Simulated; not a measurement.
# Band-structure calculation, with input and output: SbAs₂

The run: band-structure calculation of SbAs₂ (P6/mmm, 6 atoms in the cell). Method and program: DFT PBE, scalar-relativistic, plane waves, PAW, no spin polarisation.

The structure was made by a generator, so it may or may not be a known phase. Figures and captions count atoms from 1; the log counts them from 0 in places.

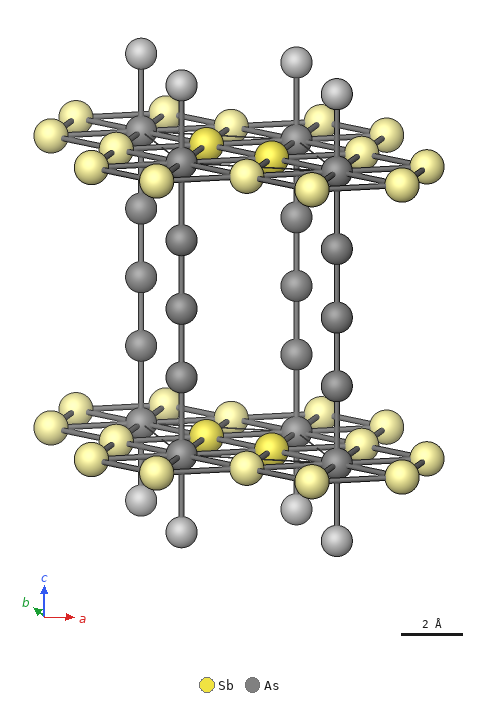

Figure 1. The structure as given in the input (ball-and-stick view of the cell of the calculation, seen slightly off an axis; neighbours outside the cell are drawn fainter). An atom can appear more than once, as a periodic image.

Input:
```yaml
crystal:
  lattice:
    - [5.3153635977, 0.0, 0.0]
    - [-2.6576817988, 4.603239906, 0.0]
    - [0.0, 0.0, 9.8356686979]
  atoms:
    - { symbol: Sb, position: [0.3333333333, 0.6666666667, 0.0] }
    - { symbol: Sb, position: [0.6666666667, 0.3333333333, 0.0] }
    - { symbol: As, position: [0.0, 0.0, 0.5] }
    - { symbol: As, position: [0.0, 0.0, 0.2651144057] }
    - { symbol: As, position: [0.0, 0.0, 0.7348855943] }
    - { symbol: As, position: [0.0, 0.0, 0.0] }
basis:
  ecutwfc: 420
kpoints:
  mp_grid: { grid: [12, 12, 4] }
  band_path:
    path:
      - [[0.0, 0.0, 0.0], [0.5, 0.0, 0.0], [0.33333333, 0.33333333, 0.0], [0.0, 0.0, 0.0], [0.0, 0.0, 0.5], [0.5, 0.0, 0.5], [0.33333333, 0.33333333, 0.5], [0.0, 0.0, 0.5]]
      - [[0.5, 0.0, 0.5], [0.5, 0.0, 0.0]]
      - [[0.33333333, 0.33333333, 0.5], [0.33333333, 0.33333333, 0.0]]
    npoints: 14
hamiltonian:
  xc: pbe
scf:
  occupations: { method: gaussian, width: 0.1 }
  n_extra_bands: 15
output:
  forces: true
  stress: true
  eigenvalues: true
  populations: true
  dos: { projected: true, de: 0.02, nscf_kmesh: { grid: [15, 15, 5] } }
  bader: true
  write_density: true
  write_potential: true
  elf: true
  volumetric_format: npy
```

Launch command:
```bash
dft run input.yaml --threads 1 --pin off --max-ram 2560MiB --backend cpu --events-out ev --progress --plain --runs-dir out
```

Output:
```
scf.n_extra_bands = 15 over 45 filled bands (N_el = 90.0): the run solves 60 bands
Engine: dft, aarch64-unknown-linux-gnu
Pseudopotentials: kind: paw
Pseudopotential: Sb, paw, valence charge 15, recommended cutoff 420 eV (normal), Sb.paw
Pseudopotential: As, paw, valence charge 15, recommended cutoff 420 eV (normal), As.paw
Functional definition: PBE
  parameter kappa = 0.804
  parameter beta = 0.06672455060314922
  exchange = pbe_x(kappa = kappa, mu = beta*pi^2/3)
  correlation = pbe_c(beta = beta)
Crystal: 6 atoms, lattice volume = 240.658 Å³
Basis set: ecut = 420 eV, 4719 PW (Γ), exchange–correlation on 72×72×144 points (8 copies of the dense FFT grid, shifted against one another)
Bands: 60, of which v1, the nominal top of the filled ones, is band 45 counted from 1 (44 counted from 0)
Symmetry: 24 space group operations
Space group: P6/mmm (ITA 191), of the structure as read, at distance tolerance 6.2e-5 Å
k-points: 57 of 576
Non-local potential: Sb, projectors of the file, l = 0: 2, l = 1: 2, l = 2: 2, l = 3: 2
Non-local potential: As, projectors of the file, l = 0: 2, l = 1: 2, l = 2: 3, l = 3: 1
PAW form: soft (Blöchl's): semilocal exchange-correlation on the pseudo side does not see the compensation charge
PAW one-centre angular grid: Sb, 590 points (default); XC on 64 Gauss nodes
PAW one-centre angular grid: As, 590 points (default); XC on 64 Gauss nodes
Initial density: superposition of atomic densities (neutral atoms: chi_scale 0, normalization atom), corrected by the library's trained network
Initial wavefunctions: pseudopotential atomic-orbital guess
Functional: x = pbe(κ = 0.804, μ = 0.2195149727645171), c = pbe(β = 0.06672455060314922)
SCF iter   1: F=—  HF=-32388.655017 eV  |F-HF|=—  |Δ(HF+E_count)|=         —  Δρ=5.36e-3  dr2=6.33e-1  ethr=1.77e-3  ⟨swp⟩=7.6  Hψ=14240  notcnv=0  defer=112
preconditioner: auto → LDOS  [metal: Δε(μ)=0.013 eV  Ē_g=9.416 eV  σ=0.100 eV  W_gap=0.07  n_scr=36 (ndim 8)  ℏωp=13.1 eV  f_vac=0.279  D(μ)=4.96/eV (n_scr^D=36)  β→1.0]
SCF iter   2: F=—  HF=-32388.590950 eV  |F-HF|=—  |Δ(HF+E_count)|=   6.41e-2  Δρ=1.98e-3  dr2=2.61e-2  ethr=7.03e-4  ⟨swp⟩=2.0  Hψ=4144  notcnv=0  defer=409
SCF iter   3: F=—  HF=-32388.587612 eV  |F-HF|=—  |Δ(HF+E_count)|=   3.34e-3  Δρ=4.48e-4  dr2=1.93e-3  ethr=2.90e-5  ⟨swp⟩=3.0  Hψ=5621  notcnv=0  defer=409
SCF iter   4: F=—  HF=-32388.587299 eV  |F-HF|=—  |Δ(HF+E_count)|=   3.13e-4  Δρ=9.93e-5  dr2=3.26e-5  ethr=2.14e-6  ⟨swp⟩=2.0  Hψ=5483  notcnv=0  defer=409
SCF iter   5: F=—  HF=-32388.587307 eV  |F-HF|=—  |Δ(HF+E_count)|=   8.36e-6  Δρ=3.40e-5  dr2=5.59e-6  ethr=3.63e-8  ⟨swp⟩=2.0  Hψ=5571  notcnv=0  defer=409
SCF iter   6: F=—  HF=-32388.587309 eV  |F-HF|=—  |Δ(HF+E_count)|=   1.58e-6  Δρ=9.14e-6  dr2=2.76e-7  ethr=6.21e-9  ⟨swp⟩=2.0  Hψ=3621  notcnv=0  defer=409
SCF iter   7: F=-32388.587309 eV  HF=-32388.587309 eV  |F-HF|=2.75e-9  |Δ(HF+E_count)|=   1.60e-7  Δρ=2.11e-6  dr2=1.49e-8  ethr=1.11e-10  ⟨swp⟩=18.1  Hψ=25944  notcnv=0
SCF 1 converged in 7 iterations: F = -32388.587309 eV  dr2 = 1.49e-8
  greatest PAW one-centre occupation: 0.999 electrons in one spin orbital (limit 2), on the As atom at site 5 (counted from 0), in its partial waves of l = 2
NSCF: frozen V_eff on 129 k-points
NSCF: frozen V_eff on 81 k-points
SCF converged after 7 iterations
Free energy (F): -32388.587309 eV
Harris-Foulkes:  -32388.587309 eV  (|F-HF|=2.75e-9)
Internal energy: -32388.561324 eV  (E = F + TS)
E sigma→0 (E₀):  -32388.574316 eV
Entropy (-TS):   -0.025985 eV (-4.331 meV/atom)
Fermi energy:    4.004913 eV
--- Per-component energies (eV) ---
  E_band       = -1802.048311
  E_kinetic    = 816.333581
  E_local      = -15669.508274  (includes V_loc(G=0)·N_el)
  E_nonlocal   = -1961.164832
  E_hartree    = 7782.332072
  E_xc         = -588.187154
  E_vxc        = -501.304644  (∫ρ·V_xc dr)
  E_paw        = -16485.643327  (= ΣΔE_a)
  E_vpaw       = -51.076008  (= ΣTr[D̂ρ^β])
  E_aug_tail   = 0.000031  (compensation charges beyond the density's cutoff)
  E_ewald      = -6282.723420
  E_smearing   = -0.025985  (= −TS)
  E_closure    = 0.000000  (closes the sum)
  Σ components = -32388.587309   (vs F -32388.587309, Δ=0.00e0)
--- Forces (eV/Å), atoms counted from 1 ---
  atom   1  Sb    -0.00000000     0.00000000     0.00000000
  atom   2  Sb     0.00000000    -0.00000000     0.00000000
  atom   3  As     0.00000000    -0.00000000     0.00000000
  atom   4  As     0.00000000    -0.00000000     0.00014998
  atom   5  As     0.00000000     0.00000000    -0.00014998
  atom   6  As     0.00000000     0.00000000     0.00000000
  max |Σ_I F_I| component: 3.70e-17 eV/Å
--- Stress (GPa, compression-positive) ---
       -0.001287      -0.000000       0.000000
       -0.000000      -0.001287       0.000000
        0.000000       0.000000       0.002076
  P = ⅓ Tr σ = -0.0002 GPa (-0.002 kbar)
--- Band table (eV; the first three rows and the last of 57) ---
  k-point 0: bands = ["-32.0040", "-32.0040", "-31.9924", "-31.9836", "-31.9836", "-31.5963", "-31.4677", "-31.4677", "-31.4442", "-31.4097", "-31.4097", "-31.4061", "-31.4061", "-31.3686", "-31.3686", "-31.3606", "-31.3606", "-31.3600", "-31.3600", "-31.3194", "-25.2382", "-25.2382", "-25.2201", "-25.1985", "-25.1985", "-25.1801", "-25.1801", "-25.1617", "-25.1617", "-25.1438", "-8.9429", "-7.7505", "-6.5935", "-4.7974", "-2.8045", "-2.5070", "-1.0671", "0.4411", "0.4411", "0.9540", "0.9540", "2.5592", "2.6990", "2.6990", "3.6111", "3.6111", "5.4532", "5.7007", "5.9613", "6.0939", "6.0939", "7.6276", "9.7541", "9.7541", "10.1451", "10.3945", "10.3945", "10.5657", "10.5657", "10.6602"]
  k-point 1: bands = ["-32.0040", "-32.0040", "-31.9922", "-31.9836", "-31.9836", "-31.5976", "-31.4678", "-31.4678", "-31.4421", "-31.4097", "-31.4097", "-31.4059", "-31.4059", "-31.3687", "-31.3687", "-31.3606", "-31.3606", "-31.3600", "-31.3600", "-31.3203", "-25.2382", "-25.2382", "-25.2201", "-25.1985", "-25.1985", "-25.1801", "-25.1801", "-25.1617", "-25.1617", "-25.1439", "-8.9082", "-7.9068", "-6.3587", "-4.7067", "-3.4741", "-2.5070", "-0.1671", "0.4501", "0.4501", "0.9540", "0.9540", "2.3911", "2.5507", "2.5507", "3.9096", "3.9096", "4.0080", "5.4528", "5.8119", "5.8119", "7.4447", "8.2813", "9.2650", "9.6805", "9.6805", "10.3918", "10.3918", "11.0191", "11.0191", "11.2989"]
  k-point 2: bands = ["-32.0040", "-32.0040", "-31.9921", "-31.9836", "-31.9836", "-31.5988", "-31.4678", "-31.4678", "-31.4401", "-31.4097", "-31.4097", "-31.4057", "-31.4057", "-31.3688", "-31.3688", "-31.3606", "-31.3606", "-31.3600", "-31.3600", "-31.3213", "-25.2382", "-25.2382", "-25.2201", "-25.1985", "-25.1985", "-25.1801", "-25.1801", "-25.1617", "-25.1617", "-25.1438", "-8.8672", "-8.0413", "-6.1370", "-4.3288", "-4.2689", "-2.5070", "0.4593", "0.4593", "0.9541", "0.9541", "1.2728", "1.4139", "2.4413", "2.4413", "3.2986", "4.2379", "4.2379", "5.4524", "5.4741", "5.4741", "7.8891", "8.5277", "9.6204", "9.6204", "9.9852", "10.3914", "10.3914", "11.3207", "11.6559", "11.6559"]
  k-point 56: bands = ["-32.0041", "-32.0041", "-31.9921", "-31.9836", "-31.9836", "-31.5988", "-31.4678", "-31.4678", "-31.4401", "-31.4097", "-31.4097", "-31.4057", "-31.4057", "-31.3688", "-31.3688", "-31.3606", "-31.3606", "-31.3600", "-31.3600", "-31.3213", "-25.2814", "-25.2377", "-25.2377", "-25.2027", "-25.1802", "-25.1802", "-25.1577", "-25.1525", "-25.1525", "-25.1358", "-8.0009", "-7.9636", "-5.6234", "-5.6234", "-5.5406", "-4.2251", "1.1361", "1.7092", "1.7092", "1.7744", "1.7744", "1.8778", "2.0896", "3.2478", "3.2478", "3.7632", "3.7632", "5.9525", "5.9525", "7.1936", "7.1936", "8.4831", "9.7055", "10.0427", "10.3961", "10.3961", "10.9228", "10.9228", "11.2534", "12.1091"]
--- Löwdin populations: 6 sites ---
  site symbol       q [e]
     0     Sb     14.8007
     1     Sb     14.8007
     2     As     14.9040
     3     As     15.0797
     4     As     15.0797
     5     As     15.0280
  spilling = 0.003414 (of n_electrons = 90.000000)
--- Bader charges: 6 sites ---
  site symbol  charge [e]  shift [e]
     0     Sb      0.1802     0.0000
     1     Sb      0.1802     0.0000
     2     As     -0.0205     0.0001
     3     As     -0.0646     0.0001
     4     As     -0.0646     0.0001
     5     As     -0.2108     0.0001
  estimated error of the sums over rays = 2.1e-4 e
```

File bader_charges.tsv:
```
# site	symbol	x_ang	y_ang	z_ang	partial_charge_e	electrons	volume_ang3	relative_density_drop	shared_charge_e	partial_wave_shift_e
# quadrature_error_electrons = 2.1e-4
0	Sb	0.0000	3.0688	0.0000	0.18022	50.81978	35.27	-	0.18022	0.00000
1	Sb	2.6577	1.5344	0.0000	0.18022	50.81978	35.27	-	0.18022	0.00000
2	As	0.0000	0.0000	4.9178	-0.02049	33.02049	38.91	-	-0.02049	0.00014
3	As	0.0000	0.0000	2.6076	-0.06460	33.06460	39.34	-	-0.06460	0.00010
4	As	0.0000	0.0000	7.2281	-0.06460	33.06460	39.34	-	-0.06460	0.00010
5	As	0.0000	0.0000	0.0000	-0.21075	33.21075	21.77	-	-0.21075	0.00006
```

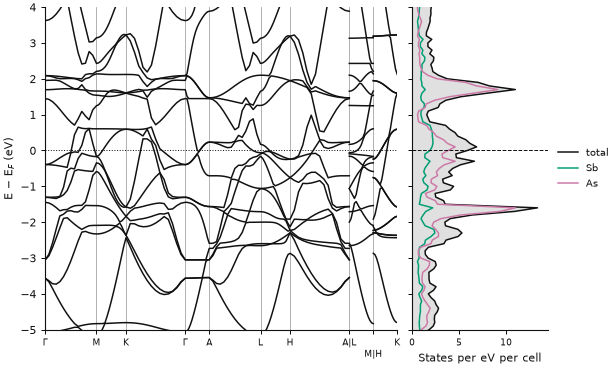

Figure 2. Band structure along Γ–M–K–Γ–A–L–H–A|L–M|H–K and density of states (projected on Löwdin-orthogonalised atomic shells), with energies from the Fermi level. Bands cross the Fermi level: a metal at this level of theory.

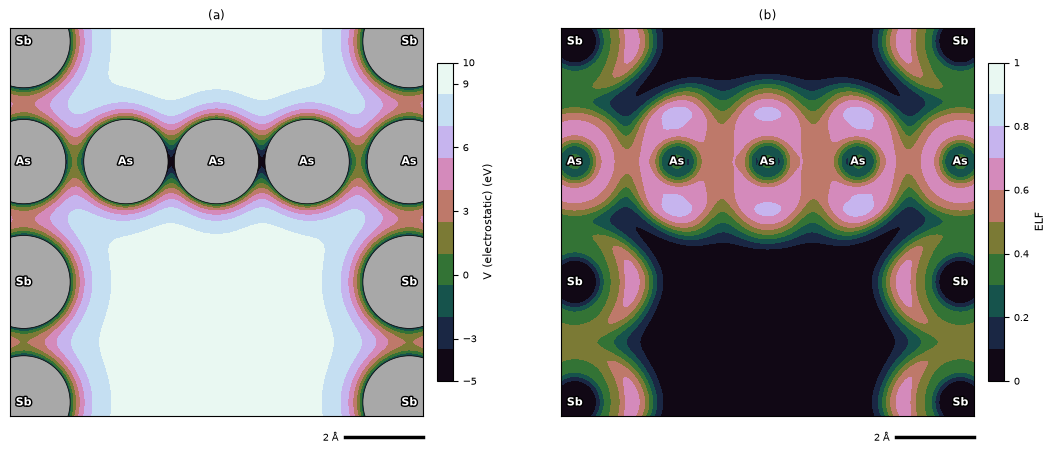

Figure 3. (a) electrostatic potential energy of an electron; (b) ELF on the (110) plane of the conventional cell. Grey discs, where drawn, cover atomic cores. Atoms in the plane: Sb and As. As–As (2.31 Å): the ELF peaks at about 0.60 between the atoms. Sb–As (3.07 Å): the ELF peaks at about 0.65 in the valence shell of As, 0.8 Å from its nucleus, and drops to about 0.35 between the two atoms. Sb–Sb (3.07 Å): the ELF is about 0.45 at the midpoint; no localised pair between them. As–As (2.61 Å): the ELF peaks at about 0.65 between the atoms. Outside the cores the potential energy rises away from the atoms and is highest about 3.1 Å from the nearest atoms; outside the discs it spans about 14 eV, and its zero is arbitrary. The fields are those of the smooth PAW valence density.

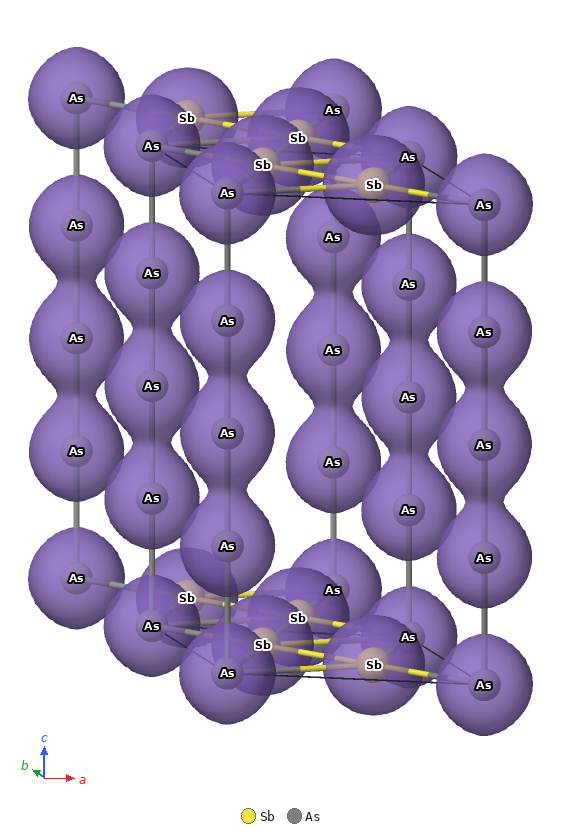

Figure 4. Isosurface of the valence charge density (pseudo) at 0.5 e/Å³ (purple), seen slightly off an axis. Sticks mark near contacts. The outline is the cell set on symmetry axes. At this value the density breaks into separate islands; it holds about 75 % of the electrons treated as valence (semicore included). It is pinched off along the Sb–As (3.07 Å), Sb–Sb (3.07 Å) and As–As (2.61 Å) contacts. On the grid the lowest density along these lines, outside the cores, is 0.61 e/Å³ (As–As, 2.31 Å), 0.21 e/Å³ (Sb–As, 3.07 Å), 0.25 e/Å³ (Sb–Sb, 3.07 Å) and 0.39 e/Å³ (As–As, 2.61 Å).

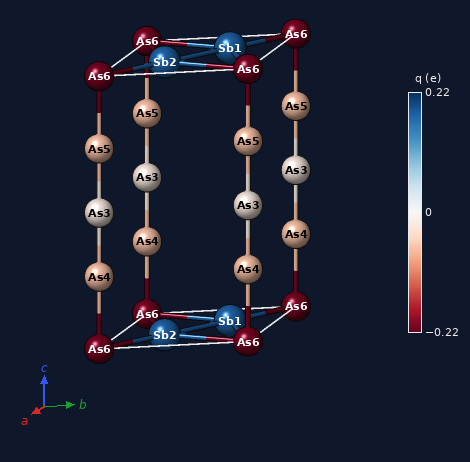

Figure 5. Bader charges, as the colour of each atom (ball-and-stick view of the cell of the calculation, seen slightly off an axis; atoms are numbered from 1 in the order of the input). By element: Sb +0.18 and As −0.21 to −0.02 e.

Key numbers:

- outcome: converged
- space group (tolerance 0.01 Å): P6/mmm (191)
- electrons treated: 90
- free energy: −32388.5873 eV
- Fermi energy: 4.005 eV
- gap on the k-point mesh: none (metallic)
- pressure: 0.00 GPa
- largest force (length of the vector): under 0.001 eV/Å
- hardware: 1 thread of Arm Neoverse N1, 16 GiB of memory available, shared host
- wall time: 5.2 min
- peak memory: 1.3 GiB
